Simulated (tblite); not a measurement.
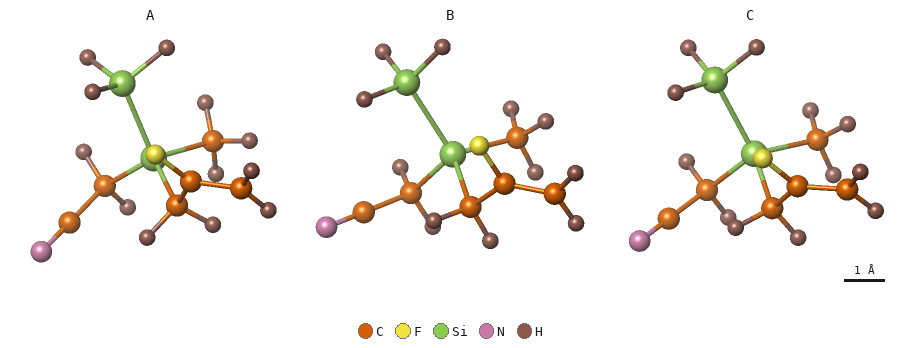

3 geometries from one relaxation of C$_{6}$H$_{12}$FNSi$_{2}$, in shuffled order. The picture is a ball-and-stick view, seen from a free direction.

Theory: tblite 0.8.0, GFN2-xTB geometry optimisation, gas phase. 

Question: Order the frames from highest to lowest energy.

Answer: A, C, B. They are steps 0, 58, 148, at +20.0 kcal/mol, +0.74 kcal/mol relative to the last. The energy falls by 20.0 kcal/mol in 148 geometry steps. The largest moves after the best rigid fit, 0.78 Å, are those of H atoms. Largest moves by element: H 0.78 Å, N 0.74 Å, F 0.67 Å, C 0.49 Å, Si 0.40 Å. Among the contacts that change: Si–Si 2.225 → 2.331 Å, C–Si 1.843 → 1.934 Å, C–Si 1.857 → 1.943 Å, C–C 1.358 → 1.320 Å. Bond angles that change, for instance: C–C–C 117.2° → 128.9°, C–Si–C 114.1° → 103.6°, F–C–C 122.7° → 112.4°. Among other motions, groups turn about C–Si by about 35°, C–Si by about 25°, C–Si by about 20°. The run took 2.8 s on 1 thread of Arm Neoverse N1, on a shared host.
